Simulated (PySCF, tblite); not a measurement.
# C₆H₁₀BNS₂: geometry, infrared bands and NMR shifts

Aim: predict the infrared bands and NMR shifts of C₆H₁₀BNS₂ (`C=CCCNB1SC=CS1`).

Programs: tblite 0.8.0 and PySCF 2.14.0, with density-fitted response routines of our own. Each step states its level of theory. These are calculated values for one molecule in the gas phase, unless marked as measured. Atoms count from 0, in the outputs and in this text.

**1. Starting geometry**

20 atoms, charge 0, multiplicity 1; geometry from: force field or distance geometry start.

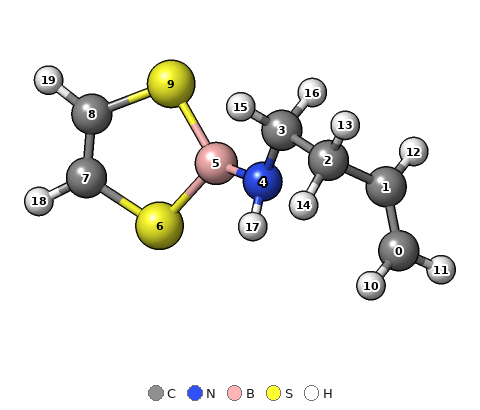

The starting geometry (carbon grey, nitrogen blue, boron pink, sulfur yellow, hydrogen white), atoms numbered.

**2. Relaxing the molecule with GFN2-xTB**

What the job is given:

```
{"job": {"kind": "relax", "xc": "GFN2-xTB", "basis": "xTB"}, "charge": 0, "multiplicity": 1}
C     -3.220700     0.952900    -0.835300
C     -2.726900    -0.257800    -0.688300
C     -2.096000    -0.619800     0.646100
C     -0.658000    -0.957600     0.312600
N     -0.081600     0.196000    -0.259200
B      1.350700     0.101200    -0.676600
S      2.482400     1.614000    -0.811700
C      4.005800     0.962900    -0.166900
C      4.072900    -0.328200    -0.013200
S      2.630200    -1.267200    -0.452100
H     -3.221700     1.704300    -0.054200
H     -3.686400     1.210400    -1.805900
H     -2.734000    -1.015800    -1.444600
H     -2.631900    -1.433000     1.127800
H     -2.093800     0.333700     1.239600
H     -0.194400    -1.308700     1.273100
H     -0.720900    -1.778600    -0.442700
H     -0.321200     1.091200     0.166100
H      4.852100     1.635700     0.086200
H      4.988100    -0.824700     0.386700
```

On the command line:

```
OMP_NUM_THREADS=1 python probes_run.py task.json out
```

This one command runs all jobs of the session in turn.

The program printed:

```text
step      E/eV     max force
  0    -777.26002    4.394
  1    -777.65677    1.761
  2    -777.87726    1.887
  3    -778.14530    1.370
  4    -778.29642    0.704
  5    -778.35069    0.629
  6    -778.39178    0.604
  7    -778.42243    0.499
  8    -778.45448    0.451
  9    -778.48529    0.342
 10    -778.50406    0.385
 11    -778.52242    0.333
 12    -778.53829    0.319
 13    -778.55492    0.286
 14    -778.57171    0.406
 15    -778.58975    0.438
 16    -778.60696    0.324
 17    -778.62042    0.368
 18    -778.63244    0.376
 19    -778.64167    0.240
 20    -778.65388    0.211
 21    -778.66156    0.252
 22    -778.66988    0.181
 23    -778.67592    0.180
 24    -778.68157    0.150
 25    -778.68550    0.156
 26    -778.68844    0.131
 27    -778.69084    0.093
 28    -778.69316    0.100
 29    -778.69529    0.122
 30    -778.69705    0.092
 31    -778.69857    0.117
 32    -778.70016    0.114
 33    -778.70178    0.088
 34    -778.70300    0.086
 35    -778.70389    0.068
 36    -778.70482    0.086
 37    -778.70585    0.084
 38    -778.70685    0.073
 39    -778.70772    0.071
 40    -778.70863    0.070
 41    -778.70975    0.080
 42    -778.71103    0.082
 43    -778.71223    0.095
 44    -778.71324    0.090
 45    -778.71421    0.077
 46    -778.71523    0.074
 47    -778.71614    0.065
 48    -778.71675    0.059
 49    -778.71708    0.039
 50    -778.71729    0.034
 51    -778.71747    0.030
 52    -778.71763    0.027
 53    -778.71781    0.033
 54    -778.71802    0.041
 55    -778.71827    0.040
 56    -778.71852    0.041
 57    -778.71875    0.039
 58    -778.71894    0.037
 59    -778.71914    0.039
 60    -778.71936    0.047
 61    -778.71965    0.062
 62    -778.72004    0.061
 63    -778.72051    0.061
 64    -778.72105    0.065
 65    -778.72168    0.061
 66    -778.72244    0.073
 67    -778.72326    0.073
 68    -778.72414    0.072
 69    -778.72503    0.075
 70    -778.72601    0.081
 71    -778.72700    0.096
 72    -778.72793    0.054
 73    -778.72843    0.050
 74    -778.72877    0.050
 75    -778.72910    0.059
 76    -778.72971    0.061
 77    -778.73033    0.070
 78    -778.73097    0.068
 79    -778.73158    0.058
 80    -778.73218    0.051
 81    -778.73269    0.055
 82    -778.73311    0.043
 83    -778.73335    0.029
 84    -778.73353    0.037
 85    -778.73372    0.036
 86    -778.73392    0.031
 87    -778.73410    0.034
 88    -778.73426    0.036
 89    -778.73446    0.042
 90    -778.73471    0.044
 91    -778.73504    0.039
 92    -778.73540    0.042
 93    -778.73577    0.053
 94    -778.73622    0.068
 95    -778.73681    0.077
 96    -778.73744    0.063
 97    -778.73821    0.063
 98    -778.73878    0.061
 99    -778.73973    0.099
100    -778.74099    0.095
101    -778.74198    0.120
102    -778.74268    0.094
103    -778.74327    0.081
104    -778.74391    0.076
105    -778.74450    0.082
106    -778.74508    0.039
107    -778.74528    0.037
108    -778.74557    0.040
109    -778.74600    0.063
110    -778.74663    0.059
111    -778.74730    0.084
112    -778.74785    0.063
113    -778.74829    0.062
114    -778.74883    0.061
115    -778.74971    0.062
116    -778.75082    0.062
117    -778.75171    0.087
118    -778.75221    0.056
119    -778.75259    0.052
120    -778.75296    0.059
121    -778.75350    0.073
122    -778.75409    0.069
123    -778.75478    0.089
124    -778.75543    0.081
125    -778.75622    0.062
126    -778.75691    0.069
127    -778.75780    0.085
128    -778.75847    0.078
129    -778.75940    0.092
130    -778.76009    0.060
131    -778.76034    0.105
132    -778.76098    0.061
133    -778.76141    0.064
134    -778.76188    0.039
135    -778.76245    0.073
136    -778.76298    0.055
137    -778.76326    0.031
138    -778.76345    0.040
139    -778.76355    0.021
140    -778.76362    0.018
141    -778.76366    0.014
142    -778.76368    0.011
143    -778.76371    0.009
```

The steps of the relaxation: (not every step is listed)

```tsv
step	energy from step 0 (eV)	largest force (eV/Å)
0	0.0000	4.3941
1	-0.3967	1.7612
2	-0.6172	1.8871
3	-0.8853	1.3704
4	-1.0364	0.7041
5	-1.0907	0.6294
6	-1.1318	0.6037
7	-1.1624	0.4994
8	-1.1945	0.4509
21	-1.4015	0.2516
34	-1.4430	0.0857
47	-1.4561	0.0648
60	-1.4593	0.0465
73	-1.4684	0.0502
86	-1.4739	0.0313
99	-1.4797	0.0988
112	-1.4878	0.0629
125	-1.4962	0.0623
138	-1.5034	0.0404
139	-1.5035	0.0209
140	-1.5036	0.0177
141	-1.5036	0.0136
142	-1.5037	0.0110
143	-1.5037	0.0095
```

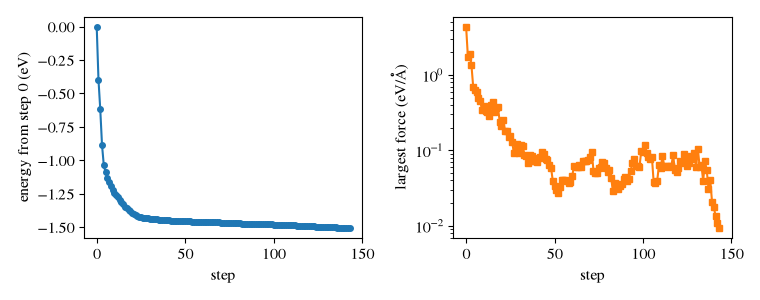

Energy and largest force along the relaxation.

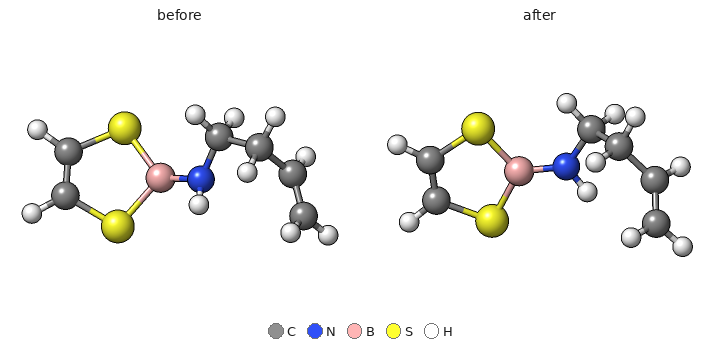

The geometry before (left) and after (right).

Close pairs (by a distance rule), those that changed most:

```tsv
bond	before (Å)	after (Å)	change (Å)
N4–B5	1.495	1.386	-0.109
B5–S6	1.894	1.819	-0.076
B5–S9	1.887	1.819	-0.068
C8–H19	1.115	1.075	-0.041
C3–N4	1.411	1.448	+0.038
C7–H18	1.110	1.075	-0.035
C2–H14	1.123	1.091	-0.032
C3–H15	1.123	1.092	-0.031
```

The final coordinates are the input of the step that follows.

**3. Infrared spectrum with GFN2-xTB**

What the job is given:

```
{"job": {"kind": "ir", "xc": "GFN2-xTB", "basis": "xTB"}, "charge": 0, "multiplicity": 1}
C     -3.035455     1.291793    -0.489384
C     -2.790128    -0.004085    -0.441917
C     -1.916548    -0.665131     0.576985
C     -0.701307    -1.325516    -0.090228
N      0.145988    -0.337911    -0.725841
B      1.456824    -0.018486    -0.408647
S      2.388330     1.287274    -1.265675
C      3.843326     1.040892    -0.330706
C      3.857978     0.100056     0.612322
S      2.423302    -0.858790     0.882424
H     -2.623069     1.972585     0.237386
H     -3.666378     1.727385    -1.245358
H     -3.214793    -0.668734    -1.184264
H     -2.483429    -1.439219     1.099477
H     -1.570494     0.066704     1.308626
H     -0.106372    -1.855939     0.655827
H     -1.043192    -2.047990    -0.841630
H     -0.348251     0.191972    -1.430187
H      4.675576     1.677839    -0.569527
H      4.702945    -0.124019     1.237584
```

The program printed:

```text
mode    cm-1     km/mol
  1      18.7      0.19
  2      40.9      0.03
  3      70.8      0.19
  4      81.7      0.58
  5     134.1      2.26
  6     146.4      0.20
  7     260.8      0.81
  8     328.9      0.51
  9     380.6     19.61
 10     381.3      0.05
 11     393.1      5.20
 12     413.3      0.53
 13     436.6      0.21
 14     538.7     14.53
 15     585.7      1.45
 16     609.9     84.61
 17     644.1      6.28
 18     712.8     17.02
 19     749.8      0.58
 20     797.7      0.01
 21     802.1      2.00
 22     828.3     48.61
 23     880.3     19.37
 24     894.7      4.25
 25     915.9      6.21
 26     962.6      9.08
 27    1023.0     16.46
 28    1037.4     15.11
 29    1086.1      5.23
 30    1092.8      6.58
 31    1119.2      8.08
 32    1189.4      4.58
 33    1196.8     16.18
 34    1202.4     41.57
 35    1277.4     27.20
 36    1284.3     40.96
 37    1317.3      4.09
 38    1340.7      5.04
 39    1414.5      4.68
 40    1451.8    374.14
 41    1464.5     19.81
 42    1471.6     11.05
 43    1578.6     38.47
 44    1719.3     10.59
 45    2907.7     46.94
 46    2968.4     29.62
 47    2986.1     27.70
 48    2996.5     28.69
 49    3048.7     43.97
 50    3100.2     18.40
 51    3119.1      0.34
 52    3126.9     51.69
 53    3130.3      8.42
 54    3430.2     17.46
```

Which atoms move in the most intense modes:

```tsv
cm⁻¹	km/mol	atoms
610	84.6	H17 74 %, N4 19 %
828	48.6	B5 42 %
1202	41.6	H18 24 %, H19 23 %
1284	41.0	H12 29 %, H17 17 %, H16 15 %
1452	374.1	N4 43 %, B5 26 %, H17 12 %
2908	46.9	H16 92 %
3049	44.0	H12 90 %
3127	51.7	H11 63 %, H10 26 %
```

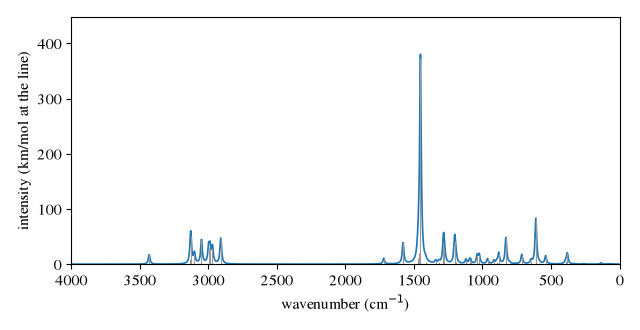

The infrared spectrum from these modes, unscaled. Lines are broadened to a width of 14 cm⁻¹ (Lorentzian).

**4. NMR shieldings: PBE0/pcSseg-1**

Settings changed since step 3:

```diff
@@ -1,2 +1,2 @@
-{"job": {"kind": "ir", "xc": "GFN2-xTB", "basis": "xTB"}, "charge": 0, "multiplicity": 1}
+{"job": {"kind": "nmr", "xc": "PBE0", "basis": "pcSseg-1"}, "charge": 0, "multiplicity": 1}
 C     -3.035455     1.291793    -0.489384
```

Level: GIAO PBE0/pcSseg-1 NMR shielding, non-relativistic, gas phase.

The program printed:

```text
coarse grid: 18112 points
cycle   1  E = -1109.8694630223  dE =  1.513e+00  |g| = 4.158e-01  |ddm| = 4.202e+00
cycle   2  E = -1109.8709372461  dE = -1.474e-03  |g| = 4.323e-01  |ddm| = 7.346e-01
cycle   3  E = -1109.9143092610  dE = -4.337e-02  |g| = 8.140e-02  |ddm| = 3.830e-01
cycle   4  E = -1109.9156305482  dE = -1.321e-03  |g| = 3.131e-02  |ddm| = 9.318e-02
cycle   5  E = -1109.9158406100  dE = -2.101e-04  |g| = 7.213e-03  |ddm| = 2.919e-02
cycle   6  E = -1109.9158520181  dE = -1.141e-05  |g| = 2.792e-03  |ddm| = 1.028e-02
cycle   7  E = -1109.9158538515  dE = -1.833e-06  |g| = 8.482e-04  |ddm| = 3.614e-03
final grid: 166664 points
cycle   8  E = -1109.9781189707  dE = -4.405e-05  |g| = 1.124e-02  |ddm| = 3.964e-02
cycle   9  E = -1109.9780963166  dE =  2.265e-05  |g| = 1.469e-02  |ddm| = 2.333e-02
cycle  10  E = -1109.9781504549  dE = -5.414e-05  |g| = 1.600e-03  |ddm| = 1.405e-02
cycle  11  E = -1109.9781510444  dE = -5.895e-07  |g| = 2.987e-04  |ddm| = 1.362e-03
cycle  12  E = -1109.9781510615  dE = -1.710e-08  |g| = 1.244e-04  |ddm| = 3.282e-04
cycle  13  E = -1109.9781510653  dE = -3.778e-09  |g| = 3.845e-05  |ddm| = 1.385e-04
cycle  14  E = -1109.9781510657  dE = -3.683e-10  |g| = 8.210e-06  |ddm| = 3.749e-05
converged SCF energy = -1109.9781510657

GIAO shielding tensors (ppm)
atom      isotropic    diamagn.    paramagn.     s11        s22        s33       span
  0 C       59.954     253.605    -193.651    -55.839     77.616    158.086    213.925
  1 C       42.124     258.698    -216.574    -75.933     47.262    155.044    230.978
  2 C      143.978     248.211    -104.233    134.852    144.011    153.072     18.220
  3 C      136.203     245.871    -109.668    119.768    131.259    157.584     37.816
  4 N      165.773     325.081    -159.308     80.477    200.560    216.283    135.806
  5 B       59.571     193.797    -134.227     33.847     58.194     86.670     52.823
  6 S      439.860    1059.481    -619.621    324.367    481.823    513.391    189.025
  7 C       57.785     260.558    -202.773    -36.143     78.394    131.103    167.246
  8 C       59.147     260.390    -201.242    -35.351     81.283    131.510    166.861
  9 S      449.702    1059.665    -609.963    332.702    504.005    512.398    179.695
 10 H       26.061      31.958      -5.897     22.103     25.859     30.222      8.119
 11 H       26.135      27.893      -1.757     22.768     25.568     30.069      7.302
 12 H       25.731      30.478      -4.747     22.986     26.011     28.195      5.209
 13 H       29.226      29.684      -0.458     24.618     27.711     35.349     10.731
 14 H       29.571      32.769      -3.198     26.068     29.914     32.731      6.664
 15 H       28.437      32.094      -3.657     22.685     30.448     32.179      9.494
 16 H       28.480      30.746      -2.266     23.575     27.180     34.685     11.110
 17 H       27.882      35.601      -7.719     19.378     29.903     34.364     14.986
 18 H       25.534      28.766      -3.232     21.570     25.883     29.150      7.580
 19 H       25.535      29.060      -3.524     21.527     25.958     29.121      7.594
```

Run time: 93 s. Hardware: 1 thread of Arm Neoverse N1, shared host; peak memory 1.1 GiB.

Shifts follow as δ = σ(reference) − σ, with reference shieldings (ppm) from runs at the same level and on the same kind of geometry: 1H TMS 31.72, 13C TMS 186.9, 15N NH3 267.7, 11B BF3·OEt2 100.1, 33S CS2 504. The references are single molecules in the gas phase, so shifts against H2O, NH3, PH3, H3PO4 or CFCl3 are not on the usual liquid scales and can be off by tens of ppm. Atoms listed in one row are averaged.

```tsv
atoms	environment	σ (ppm)	δ (ppm)	δ scaled to CDCl3
C1	alkene CH	42.1	144.8	139.4
C7, C8	alkene CH	58.5	128.5	119.1
C0	terminal =CH2 carbon	60.0	127.0	122.0
C3	sp3 CH2 bonded to N	136.2	50.7	47.6
C2	allylic sp3 CH2	144.0	42.9	40.0
H18, H19	hydrogen on an alkene CH	25.53	6.18	5.93
H12	hydrogen on an alkene CH	25.73	5.99	5.75
H10	hydrogen on a terminal =CH2 carbon	26.06	5.66	5.44
H11	hydrogen on a terminal =CH2 carbon	26.14	5.58	5.37
H17	hydrogen on a nitrogen bonded to C, B	27.88	3.84	–
H15, H16	hydrogen on an sp3 CH2 bonded to N	28.46	3.26	3.18
H13, H14	hydrogen on an allylic sp3 CH2	29.40	2.32	2.29
N4	nitrogen bonded to C, B, H	165.8	102.0	–
B5	boron bonded to N, 2 S, in a 5-membered ring	59.6	40.5	–
S6, S9	sulfur bonded to C, B, in a 5-membered ring	445	59	–
```

The scaled column applies a straight-line fit of computed shieldings to shifts measured in CDCl3, with any fitted terms for Cl, Br or S neighbours (root-mean-square error 0.16 ppm for H, 1.9 ppm for C).

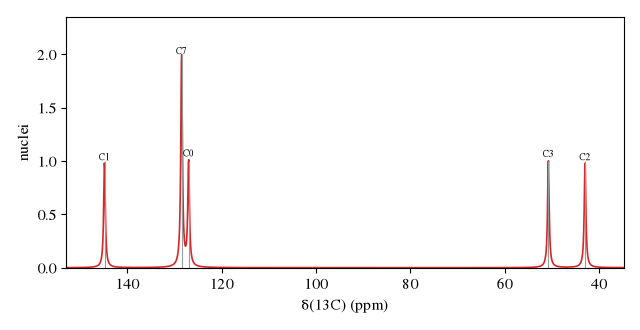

13C lines at the computed shifts, without couplings. Lines are broadened to a width of 0.41 ppm (Lorentzian).

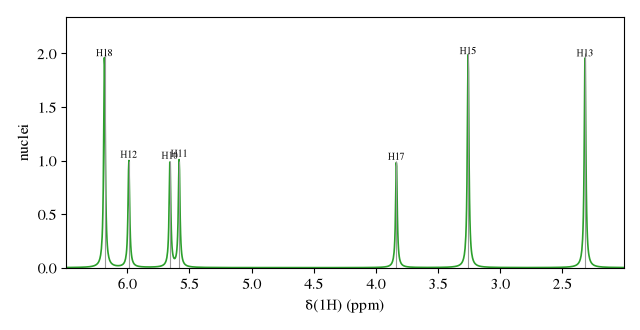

1H lines at the computed shifts, without couplings. Lines are broadened to a width of 0.02 ppm (Lorentzian).

Charges from the same density, by scheme (e):

```tsv
atoms	Mulliken	IAO	Hirshfeld	ESP fit
C0	-0.13	-0.32	-0.10	-0.51
C1	-0.28	-0.14	-0.04	-0.07
C2	-0.17	-0.27	-0.07	-0.12
C3	-0.05	-0.13	-0.01	0.09
N4	-0.51	-0.39	-0.19	-0.62
B5	0.48	-0.05	0.08	0.33
S6, S9	-0.13	0.12	-0.02	-0.14
C7, C8	-0.22	-0.29	-0.08	-0.21
```

Hirshfeld charges:

C0 -0.10; C1 -0.04; C2 -0.07; C3 -0.01; N4 -0.19; B5 0.08; S6 -0.03; C7 -0.08; C8 -0.09; S9 -0.02; H10 0.05; H11 0.05; H12 0.04; H13 0.05; H14 0.04; H15 0.04; H16 0.04; H17 0.12; H18 0.06; H19 0.05

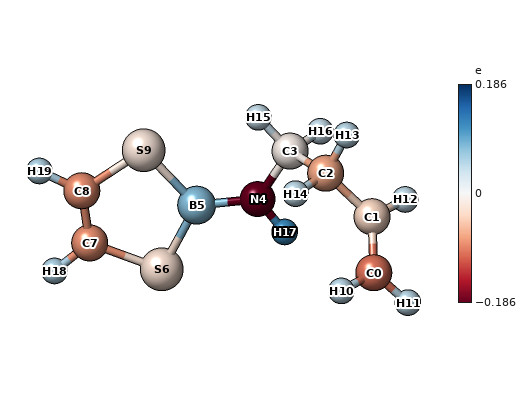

Hirshfeld charges, as colours on the atoms.

Mayer bond orders: C0–C1 1.98, C1–C2 1.02, C2–C3 1.02, C3–N4 0.96, N4–B5 1.28, B5–S6 1.02, S6–C7 1.11, C7–C8 1.78, C8–S9 1.11, S9–B5 1.02.

Ring of atoms B5, S6, C7, C8, S9: NICS(0) -7.9, NICS(1) -5.9, NICS(1)zz -8.8 ppm (means of both faces).

**5. Results**

| quantity | value |
| --- | --- |
| strongest single infrared mode (GFN2-xTB) | 1452 cm⁻¹, 374 km/mol |
| zero-point energy (GFN2-xTB) | 95.9 kcal/mol |
| 13C shifts against TMS (PBE0/pcSseg-1, means over atoms taken as alike) | 144.8, 128.5, 127.0, 50.7, 42.9 ppm |
| 1H shifts against TMS (PBE0/pcSseg-1, means over atoms taken as alike) | 6.18, 5.99, 5.66, 5.58, 3.84, 3.26, 2.32 ppm |
| 15N shifts against NH3 (PBE0/pcSseg-1) | 102.0 ppm |
| 11B shifts against BF3·OEt2 (PBE0/pcSseg-1) | 40.5 ppm |
| 33S shifts against CS2 (PBE0/pcSseg-1, means over atoms taken as alike) | 59 ppm |

What this shows: Over 143 steps the energy fell by 1.504 eV; of the close pairs, N4–B5 changed most, 1.495 to 1.386 Å. No mode is imaginary among the 54: a minimum at this level. The strongest single mode, at 1452 cm⁻¹, is carried by N4, B5, H17. GFN2-xTB is a fitted tight-binding method: band positions and strengths are rough. Its intensities can rank the bands wrongly. At PBE0/pcSseg-1: The widest tensor belongs to C1: span 231 ppm, with a paramagnetic part of -217 ppm.
